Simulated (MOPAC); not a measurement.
# BH9OSi2 (SMILES [BH3-][O+]([SiH3])[SiH3]): PM6-DH+

Aim: the adiabatic ionisation energy of BH9OSi2 at PM6-DH+, from 2 runs. 

The results are computed with MOPAC 23.2.5.

## 1. The system as given

The species is BH9OSi2 (13 atoms), typed as a singlet with charge 0. As SMILES, `[BH3-][O+]([SiH3])[SiH3]`. The start is not the relaxed shape. The run starts from this shape.

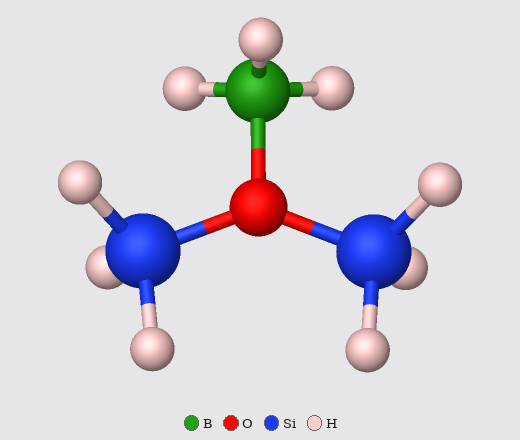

Viewed from a chosen angle; boron green, oxygen red, silicon blue, hydrogen pink.

## 2. A structure relaxation at PM6-DH+

The input, input.mop:

```
PM6-DH+ DISP CYCLES=300 GNORM=0.05 PRECISE GRADIENTS THREADS=1 AUX(PRECISION=6)
BH9OSi2, PM6-DH+

B      0.087836     1.366776    -0.716760
O      0.139240    -0.149063     0.010276
Si     0.653847     0.011380     1.591462
Si    -0.699823    -1.251781    -0.923898
H     -0.921118     1.298208    -1.400928
H     -0.061105     2.091848     0.208939
H      1.099177     1.457162    -1.328400
H      0.847752    -1.416870     2.056094
H     -0.385284     0.651873     2.388638
H      1.940466     0.738649     1.613885
H     -2.122621    -0.977353    -0.863429
H     -0.415429    -2.596846    -0.287081
H     -0.163538    -1.243756    -2.305087
```

Command:

```
$ mopac input.mop
```

input.out, shortened:

```text
MOPAC v23.2.5
PM6-DH+ CALCULATION RESULTS
[...]
 *  GNORM      - EXIT WHEN GRADIENT NORM DROPS BELOW 0.050
[...]
           Empirical Formula: H9 O B Si2  =    13 atoms
      MOLECULAR POINT GROUP   :   Cs
[...]
          *                 WARNING                   *
          *                                           *
[...]
          *              END OF WARNING               *
          *                                           *
[...]
 CYCLE:     1 TIME:   0.016 TIME LEFT:  2.00D  GRAD.:   114.633 HEAT: -69.00137
[...]
 CYCLE:    50 TIME:   0.008 TIME LEFT:  2.00D  GRAD.:     0.045 HEAT: -75.94011
[...]
     SCF FIELD WAS ACHIEVED
[...]
                              SUM =        -75.94011 KCAL/MOL = FINAL HEAT OF FORMATION
          TOTAL ENERGY            =       -616.22135 EV
          ELECTRONIC ENERGY       =      -2076.15240 EV
          CORE-CORE REPULSION     =       1459.93105 EV
          COSMO AREA              =        149.12 SQUARE ANGSTROMS
          COSMO VOLUME            =        149.23 CUBIC ANGSTROMS
          GRADIENT NORM           =          0.04461          =       0.01237 PER ATOM
          IONIZATION POTENTIAL    =         10.350334 EV
          HOMO LUMO ENERGIES (EV) =        -10.350 -0.511
          NO. OF FILLED LEVELS    =         13
          MOLECULAR WEIGHT        =         92.0515         POINT GROUP:  Cs
[...]
                             CARTESIAN COORDINATES
   1    B        0.055777546     1.370750499    -0.712696988
   2    O        0.058926012    -0.120276354     0.036685258
   3   Si        0.714194897     0.034410953     1.661029101
   4   Si       -0.720542225    -1.302774328    -1.005724216
   5    H       -0.911335939     1.318184653    -1.411368053
   6    H       -0.056612348     2.130807269     0.201325713
   7    H        1.104434101     1.382404680    -1.275029493
   8    H        0.858155049    -1.361191398     2.095305221
   9    H       -0.263315316     0.735638907     2.499897264
  10    H        2.017618895     0.704724422     1.612128320
  11    H       -2.160713279    -1.027770634    -1.040927242
  12    H       -0.456591630    -2.574106860    -0.319340437
  13    H       -0.097551836    -1.285877774    -2.333173695
[...]
              NET ATOMIC CHARGES AND DIPOLE CONTRIBUTIONS
  ATOM NO.   TYPE          CHARGE      No. of ELECS.   s-Pop       p-Pop       d-Pop
    1          B          -0.476528        3.4765     1.11087     2.36565
    2          O          -0.507037        6.5070     1.63192     4.87512
    3         Si           0.422170        3.5778     1.17898     1.68867     0.71019
    4         Si           0.421784        3.5782     1.17888     1.68871     0.71062
    5          H           0.059673        0.9403     0.94033
    6          H           0.059890        0.9401     0.94011
    7          H           0.066254        0.9337     0.93375
    8          H          -0.013577        1.0136     1.01358
    9          H          -0.007520        1.0075     1.00752
   10          H          -0.001998        1.0020     1.00200
   11          H          -0.007434        1.0074     1.00743
   12          H          -0.013597        1.0136     1.01360
[...]
 DIPOLE           X         Y         Z       TOTAL
 POINT-CHG.    -0.167    -3.710     1.959     4.199
 HYBRID        -0.011     0.591    -0.292     0.660
 SUM           -0.177    -3.119     1.667     3.541
[...]
 * JOB ENDED NORMALLY *
[...]
```

Run time: 0.52 s. Hardware: 1 thread of AMD EPYC 7R43 (Zen 3), shared host.

Step by step:

```csv
step,energy from the first frame kept (eV),largest force (eV/Å)
0,0.0000,3.1810
2,-0.1456,2.8343
4,-0.2695,0.4854
6,-0.2809,0.2842
8,-0.2911,0.1482
10,-0.2941,0.0767
12,-0.2960,0.0488
14,-0.2973,0.0749
16,-0.2987,0.0345
18,-0.2995,0.0338
20,-0.2999,0.0176
22,-0.3000,0.0186
24,-0.3001,0.0073
26,-0.3002,0.0087
28,-0.3003,0.0169
30,-0.3004,0.0158
32,-0.3006,0.0197
34,-0.3006,0.0077
36,-0.3007,0.0098
38,-0.3007,0.0066
40,-0.3008,0.0101
42,-0.3008,0.0079
44,-0.3009,0.0069
46,-0.3009,0.0035
48,-0.3009,0.0012
49,-0.3009,0.0011
```

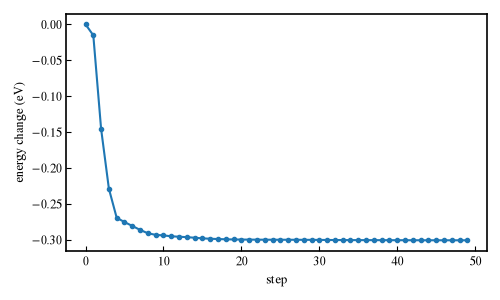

Energy along the run.

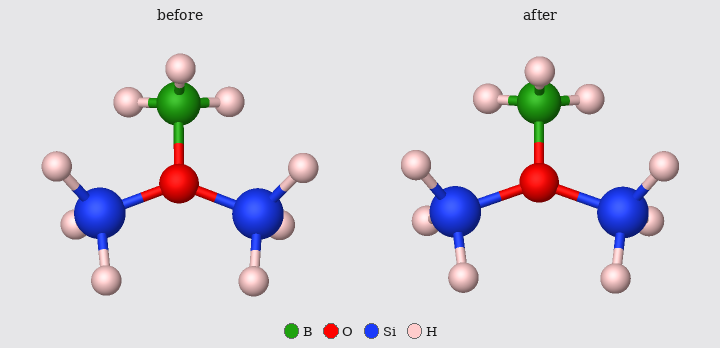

Before and after, at one scale.

After the run. Bond lengths: B1–O2 1.669 Å, O2–Si3 1.758 Å, O2–Si4 1.759 Å, B1–H5 1.194 Å, B1–H6 1.194 Å, B1–H7 1.190 Å, Si3–H8 1.469 Å, Si3–H9 1.467 Å, Si3–H10 1.467 Å, Si4–H11 1.467 Å, Si4–H12 1.469 Å, Si4–H13 1.466 Å. Some angles: B1–O2–Si3 109.7°, B1–O2–Si4 109.5°, Si3–O2–Si4 140.5°, O2–B1–H5 103.0°, O2–B1–H6 103.0°, O2–B1–H7 102.7°, O2–Si3–H8 103.1°, O2–Si3–H9 108.8°, O2–Si3–H10 109.9°, O2–Si4–H11 108.9°.

## 3. The doublet cation: a structure relaxation at PM6-DH+

The input, run.mop:

```
PM6-DH+ DISP DOUBLET CHARGE=1 UHF CYCLES=300 GNORM=0.05 THREADS=1 AUX(PRECISION=6)
PM6-DH+ optimise

B 0.055778 1 1.370750 1 -0.712697 1
O 0.058926 1 -0.120276 1 0.036685 1
Si 0.714195 1 0.034411 1 1.661029 1
Si -0.720542 1 -1.302774 1 -1.005724 1
H -0.911336 1 1.318185 1 -1.411368 1
H -0.056612 1 2.130807 1 0.201326 1
H 1.104434 1 1.382405 1 -1.275029 1
H 0.858155 1 -1.361191 1 2.095305 1
H -0.263315 1 0.735639 1 2.499897 1
H 2.017619 1 0.704724 1 1.612128 1
H -2.160713 1 -1.027771 1 -1.040927 1
H -0.456592 1 -2.574107 1 -0.319340 1
H -0.097552 1 -1.285878 1 -2.333174 1
```

Command:

```
$ mopac run.mop
```

run.out:

```text
MOPAC v23.2.5
PM6-DH+ CALCULATION RESULTS

 *  PM6-DH+    - CORRECT DISPERSION AND HYDROGEN BOND TERMS USING PM6-DH+
 *  DOUBLET    - SPIN STATE DEFINED AS A DOUBLET
 *  UHF        - UNRESTRICTED HARTREE-FOCK CALCULATION
 *
 *
 *
 *                 CHARGE ON SYSTEM = +1
 *
 *
 *
 *  THREADS=1  - MULTI-THREADING NOT USED
 *  CYCLES=    - DO A MAXIMUM OF 300 STEPS
 *  GNORM      - EXIT WHEN GRADIENT NORM DROPS BELOW 0.050
 *  AUX        - OUTPUT AUXILIARY INFORMATION
 *  DISP       - PRINT DISPERSION AND HYDROGEN BOND ENERGIES
PM6-DH+ DISP DOUBLET CHARGE=1 UHF CYCLES=300 GNORM=0.05 THREADS=1 AUX(PRECISION=6)
 PM6-DH+ optimise

   ATOM   CHEMICAL          X               Y               Z
  NUMBER   SYMBOL      (ANGSTROMS)     (ANGSTROMS)     (ANGSTROMS)

     1       B          0.05577800  *   1.37075000  *  -0.71269700  *
     2       O          0.05892600  *  -0.12027600  *   0.03668500  *
     3      Si          0.71419500  *   0.03441100  *   1.66102900  *
     4      Si         -0.72054200  *  -1.30277400  *  -1.00572400  *
     5       H         -0.91133600  *   1.31818500  *  -1.41136800  *
     6       H         -0.05661200  *   2.13080700  *   0.20132600  *
     7       H          1.10443400  *   1.38240500  *  -1.27502900  *
     8       H          0.85815500  *  -1.36119100  *   2.09530500  *
     9       H         -0.26331500  *   0.73563900  *   2.49989700  *
    10       H          2.01761900  *   0.70472400  *   1.61212800  *
    11       H         -2.16071300  *  -1.02777100  *  -1.04092700  *
    12       H         -0.45659200  *  -2.57410700  *  -0.31934000  *
    13       H         -0.09755200  *  -1.28587800  *  -2.33317400  *

          CARTESIAN COORDINATES

    NO.       ATOM           X           Y           Z

     1         B          0.0558      1.3708     -0.7127
     2         O          0.0589     -0.1203      0.0367
     3        Si          0.7142      0.0344      1.6610
     4        Si         -0.7205     -1.3028     -1.0057
     5         H         -0.9113      1.3182     -1.4114
     6         H         -0.0566      2.1308      0.2013
     7         H          1.1044      1.3824     -1.2750
     8         H          0.8582     -1.3612      2.0953
     9         H         -0.2633      0.7356      2.4999
    10         H          2.0176      0.7047      1.6121
    11         H         -2.1607     -1.0278     -1.0409
    12         H         -0.4566     -2.5741     -0.3193
    13         H         -0.0976     -1.2859     -2.3332

 "Third-Generation Hydrogen-Bonding Corrections for Semiempirical QM Methods and Force Fields"

           Empirical Formula: H9 O B Si2  =    13 atoms

      MOLECULAR POINT GROUP   :   Cs

 DOUBLET STATE CALCULATION

          UHF CALCULATION, NO. OF ALPHA ELECTRONS =   13
                           NO. OF BETA  ELECTRONS =   12

          Geometry optimization using EF

          *********************************************
          *                                           *
          *                 WARNING                   *
          *                                           *
          *********************************************

          Dispersion parameters missing for Silicon

          *********************************************
          *                                           *
          *              END OF WARNING               *
          *                                           *
          *********************************************

          DIAGONAL MATRIX USED AS START HESSIAN

 CYCLE:     1 TIME:   0.016 TIME LEFT:  2.00D  GRAD.:   159.443 HEAT:  155.2166
 CYCLE:     2 TIME:   0.008 TIME LEFT:  2.00D  GRAD.:    71.228 HEAT:  139.1496
 CYCLE:     3 TIME:   0.016 TIME LEFT:  2.00D  GRAD.:    74.808 HEAT:  130.6793
 CYCLE:     4 TIME:   0.008 TIME LEFT:  2.00D  GRAD.:    71.590 HEAT:  122.9634
 CYCLE:     5 TIME:   0.008 TIME LEFT:  2.00D  GRAD.:    84.227 HEAT:  111.0136
 CYCLE:     6 TIME:   0.016 TIME LEFT:  2.00D  GRAD.:   112.554 HEAT:  103.2192
 CYCLE:     7 TIME:   0.008 TIME LEFT:  2.00D  GRAD.:   154.720 HEAT:  101.2319
 CYCLE:     8 TIME:   0.016 TIME LEFT:  2.00D  GRAD.:   114.778 HEAT:  98.62801
 CYCLE:     9 TIME:   0.008 TIME LEFT:  2.00D  GRAD.:    49.651 HEAT:  93.73201
 CYCLE:    10 TIME:   0.016 TIME LEFT:  2.00D  GRAD.:    42.172 HEAT:  92.55747
[... 134 lines of further cycles ...]
 CYCLE:   145 TIME:   0.008 TIME LEFT:  2.00D  GRAD.:     0.759 HEAT:  88.01763
 CYCLE:   146 TIME:   0.008 TIME LEFT:  2.00D  GRAD.:     0.372 HEAT:  88.01658
 CYCLE:   147 TIME:   0.008 TIME LEFT:  2.00D  GRAD.:     0.367 HEAT:  88.01622
 CYCLE:   148 TIME:   0.008 TIME LEFT:  2.00D  GRAD.:     0.303 HEAT:  88.01588
 CYCLE:   149 TIME:   0.008 TIME LEFT:  2.00D  GRAD.:     0.267 HEAT:  88.01581
 CYCLE:   150 TIME:   0.008 TIME LEFT:  2.00D  GRAD.:     0.230 HEAT:  88.01573
 CYCLE:   151 TIME:   0.008 TIME LEFT:  2.00D  GRAD.:     0.077 HEAT:  88.01567
 CYCLE:   152 TIME:   0.008 TIME LEFT:  2.00D  GRAD.:     0.101 HEAT:  88.01566
 CYCLE:   153 TIME:   0.008 TIME LEFT:  2.00D  GRAD.:     0.057 HEAT:  88.01565
 CYCLE:   154 TIME:   0.008 TIME LEFT:  2.00D  GRAD.:     0.045 HEAT:  88.01566

     GRADIENT =  0.04476 IS LESS THAN CUTOFF =  0.05000

 -------------------------------------------------------------------------------
 PM6-DH+ DISP DOUBLET CHARGE=1 UHF CYCLES=300 GNORM=0.05 THREADS=1 AUX(PRECISION=6)
 PM6-DH+ optimise

     GEOMETRY OPTIMISED USING EIGENVECTOR FOLLOWING (EF).
     SCF FIELD WAS ACHIEVED

                              PM6-DH+ CALCULATION

          FINAL HEAT OF FORMATION =         88.01566 KCAL/MOL =     368.25752 KJ/MOL

          TOTAL ENERGY            =     -14046.37168 KCAL/MOL = ELECTRONIC ENERGY + CORE-CORE REPULSION
          ENERGY OF ATOMS         =      14134.84680 KCAL/MOL
                              SUM =         88.47512 KCAL/MOL
          DISPERSION ENERGY       =         -0.45946 KCAL/MOL
                              SUM =         88.01566 KCAL/MOL = FINAL HEAT OF FORMATION

          TOTAL ENERGY            =       -609.10833 EV
          ELECTRONIC ENERGY       =      -2053.27054 EV
          CORE-CORE REPULSION     =       1444.16221 EV
          COSMO AREA              =        152.08 SQUARE ANGSTROMS
          COSMO VOLUME            =        152.71 CUBIC ANGSTROMS

          GRADIENT NORM           =          0.04476          =       0.01241 PER ATOM
          IONIZATION POTENTIAL    =         12.529211 EV
          ALPHA SOMO LUMO (EV)    =        -12.529 -4.327
          BETA  SOMO LUMO (EV)    =        -15.386 -4.592
          NO. OF ALPHA ELECTRONS  =         13
          NO. OF BETA  ELECTRONS  =         12
          MOLECULAR WEIGHT        =         92.0515         POINT GROUP:  C1

          MOLECULAR DIMENSIONS (Angstroms)

            Atom       Atom       Distance
            H    13    H     9     5.15008
            H    12    H     6     4.64675
            H     7    H    11     3.70690

          SCF CALCULATIONS        =        163

          WALL-CLOCK TIME         =      1.477 SECONDS
          COMPUTATION TIME        =      1.321 SECONDS

   ATOM   CHEMICAL          X               Y               Z
  NUMBER   SYMBOL      (ANGSTROMS)     (ANGSTROMS)     (ANGSTROMS)

     1       B          0.32286772  *   1.27850240  *  -0.86139360  *
     2       O          0.05445663  *   0.07547173  *  -0.05334351  *
     3      Si          0.66497156  *  -0.09485821  *   1.68489390  *
     4      Si         -0.65842179  *  -1.40613699  *  -0.90884245  *
     5       H         -1.06839581  *   1.78126325  *  -1.33881529  *
     6       H         -0.86441870  *   2.30783798  *  -0.75993696  *
     7       H          1.12740279  *   2.04548938  *  -0.45413784  *
     8       H         -0.09829085  *  -1.24672780  *   2.18633735  *
     9       H          0.28161465  *   1.20018687  *   2.25827438  *
    10       H          2.10807340  *  -0.31496653  *   1.54349704  *
    11       H         -1.98559009  *  -1.53816281  *  -0.29568552  *
    12       H          0.28205817  *  -2.48883694  *  -0.59033384  *
    13       H         -0.67334200  *  -0.97305544  *  -2.31210691  *

                             CARTESIAN COORDINATES

   1    B        0.322867723     1.278502405    -0.861393604
   2    O        0.054456632     0.075471733    -0.053343509
   3   Si        0.664971559    -0.094858207     1.684893896
   4   Si       -0.658421795    -1.406136993    -0.908842453
   5    H       -1.068395806     1.781263248    -1.338815287
   6    H       -0.864418702     2.307837978    -0.759936964
   7    H        1.127402791     2.045489376    -0.454137839
   8    H       -0.098290855    -1.246727796     2.186337355
   9    H        0.281614647     1.200186875     2.258274375
  10    H        2.108073405    -0.314966526     1.543497040
  11    H       -1.985590085    -1.538162808    -0.295685517
  12    H        0.282058172    -2.488836937    -0.590333837
  13    H       -0.673342001    -0.973055436    -2.312106908

           Empirical Formula: H9 O B Si2  =    13 atoms

      MOLECULAR POINT GROUP   :   C1

          ALPHA EIGENVALUES
 -34.67167 -25.24984 -24.10157 -22.91011 -21.01865 -19.69987 -19.51863 -17.22883
 -16.04635 -15.60342 -15.57667 -15.41471 -12.52921  -4.32666  -4.11527  -3.90731
  -3.32994  -3.21903  -3.16184  -3.12781  -3.03783  -2.91684  -2.80963  -2.72770
  -2.42019  -1.85332  -1.56258  -0.04649   0.04707   0.25162   0.41605   0.51213
   0.62531   0.65410   0.93453

           BETA EIGENVALUES
 -34.49856 -24.97685 -24.00593 -22.71859 -20.91401 -19.57350 -19.41272 -16.83466
 -16.02129 -15.60463 -15.56074 -15.38636  -4.59162  -4.32528  -4.05591  -3.50487
  -3.22198  -3.14783  -3.12974  -3.03789  -2.93729  -2.80912  -2.78533  -2.66889
  -2.34893  -1.80037  -1.12022  -0.00128   0.05330   0.42464   0.50766   0.59271
   0.62637   0.66450   1.44067

              NET ATOMIC CHARGES AND DIPOLE CONTRIBUTIONS

  ATOM NO.   TYPE          CHARGE      No. of ELECS.   s-Pop       p-Pop       d-Pop
    1          B           0.170554        2.8294     1.29653     1.53292
    2          O          -0.549274        6.5493     1.64513     4.90414
    3         Si           0.606682        3.3933     1.18899     1.63268     0.57165
    4         Si           0.603017        3.3970     1.18997     1.64207     0.56494
    5          H           0.133031        0.8670     0.86697
    6          H           0.102426        0.8976     0.89757
    7          H           0.047102        0.9529     0.95290
    8          H          -0.019355        1.0194     1.01935
    9          H          -0.026027        1.0260     1.02603
   10          H          -0.016195        1.0162     1.01619
   11          H          -0.019204        1.0192     1.01920
   12          H          -0.015083        1.0151     1.01508
   13          H          -0.017675        1.0177     1.01768
 DIPOLE           X         Y         Z       TOTAL
 POINT-CHG.    -0.862     1.005    -0.578     1.445
 HYBRID        -0.352     0.521     0.367     0.728
 SUM           -1.214     1.527    -0.211     1.962

          ATOMIC ORBITAL ELECTRON POPULATIONS

     Atom    s        px        py        pz      x^2-y^2     xz        z^2       yz        xy
    1  B   1.29653   0.48165   0.53766   0.51360
    2  O   1.64513   1.78459   1.54629   1.57327
    3 Si   1.18899   0.65251   0.68719   0.29298   0.17992   0.05926   0.11113   0.11550   0.10584
    4 Si   1.18997   0.62316   0.42500   0.59391   0.10832   0.07744   0.17156   0.07262   0.13499
    5  H   0.86697
    6  H   0.89757
    7  H   0.95290
    8  H   1.01935
    9  H   1.02603
   10  H   1.01619
   11  H   1.01920
   12  H   1.01508
   13  H   1.01768

                    (SZ)    =    0.500000
                    (S**2)  =    0.751446

          ATOMIC ORBITAL SPIN POPULATIONS

    Atom   Total    s     px     py     pz   x^2-y^2  xz     z^2    yz     xy
         Atomic
    1  B  0.8070  0.363  0.032  0.056  0.356
    2  O  0.0372  0.007 -0.002 -0.001  0.033
    3 Si  0.0158  0.001  0.001 -0.001  0.004  0.001  0.005  0.004  0.002  0.000
    4 Si -0.0024  0.001 -0.000 -0.001  0.000 -0.000 -0.000 -0.000 -0.001 -0.001
    5  H -0.0133 -0.013
    6  H  0.0672  0.067
    7  H  0.0840  0.084
    8  H  0.0062  0.006
    9  H -0.0006 -0.001
   10  H -0.0002 -0.000
   11  H -0.0003 -0.000
   12  H -0.0006 -0.001
   13  H  0.0000  0.000

 *                    *
 * JOB ENDED NORMALLY *
 *                    *

 TOTAL JOB TIME:             1.48 SECONDS

 == MOPAC DONE ==
```

It took 1.8 s on 1 thread of AMD EPYC 7R43 (Zen 3), shared host.

The path in brief:

```csv
step,energy from the first frame kept (eV),largest force (eV/Å)
0,0.0000,4.7296
7,-2.4539,3.4462
14,-2.7993,0.3496
21,-2.8426,0.2910
28,-2.8517,0.0554
35,-2.8654,0.2559
42,-2.8745,0.0567
49,-2.8769,0.0384
56,-2.8775,0.0210
63,-2.8786,0.0295
70,-2.8829,0.1107
77,-2.8891,0.0662
84,-2.8968,0.0592
91,-2.8999,0.0415
98,-2.9028,0.0153
105,-2.9035,0.0638
112,-2.9040,0.0169
119,-2.9042,0.0122
126,-2.9075,0.1010
133,-2.9108,0.0408
140,-2.9135,0.0187
147,-2.9141,0.0064
153,-2.9141,0.0012
```

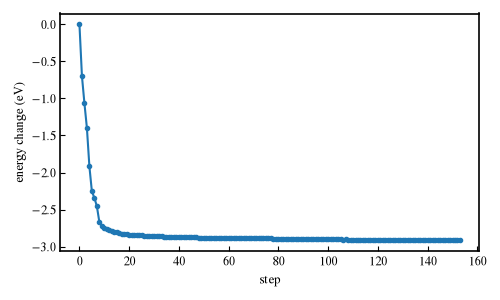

Energy along the run.

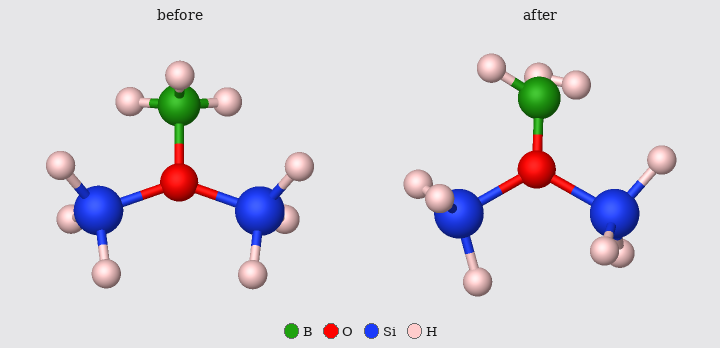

Before and after, at one scale.

After the run. Bond lengths: B1–O2 1.474 Å, O2–Si3 1.850 Å, O2–Si4 1.853 Å, B1–H7 1.184 Å, Si3–H8 1.470 Å, Si3–H9 1.467 Å, Si3–H10 1.467 Å, Si4–H11 1.468 Å, Si4–H12 1.469 Å, Si4–H13 1.469 Å, H5–H6 0.809 Å. Some angles: B1–O2–Si3 122.0°, B1–O2–Si4 118.0°, Si3–O2–Si4 119.1°, O2–B1–H7 117.6°, O2–Si3–H8 102.8°, O2–Si3–H9 101.5°, O2–Si3–H10 104.4°, O2–Si4–H11 103.1°, O2–Si4–H12 104.1°, O2–Si4–H13 102.1°.

## 4. Summary of results

At PM6-DH+:

```
                                                               quantity           value
                                run 1, PM6-DH+: total energy at the end    -22.64572 Eh
                                          run 1, PM6-DH+: dipole moment          3.54 D
                                            run 1, PM6-DH+: HOMO energy       -10.35 eV
                                            run 1, PM6-DH+: LUMO energy        -0.51 eV
                                          run 1, PM6-DH+: HOMO–LUMO gap         9.84 eV
                                      run 1, PM6-DH+: dispersion energy    -1.61 kJ/mol
                                      run 1, PM6-DH+: heat of formation  -75.9 kcal/mol
                                doublet cation: total energy at the end    -22.38432 Eh
                     doublet cation: HOMO energy (highest over α and β)       -12.53 eV
                      doublet cation: LUMO energy (lowest over α and β)        -4.59 eV
                                      doublet cation: dispersion energy    -1.92 kJ/mol
                                      doublet cation: heat of formation   88.0 kcal/mol
                                                   doublet cation: ⟨S²⟩           0.751
adiabatic ionisation energy (to the doublet cation, no zero-point term)        7.110 eV
```

In words: The adiabatic ionisation energy (to the doublet cation, no zero-point term) is 7.11 eV (164 kcal/mol). The second species lost a bond as it relaxed, so this leads to another structure. The optimisation (run 1, PM6-DH+) took 49 steps and changed the energy by -0.301 eV. The optimisation (doublet cation) took 153 steps and changed the energy by -2.914 eV. Bonds broke or formed on the way.
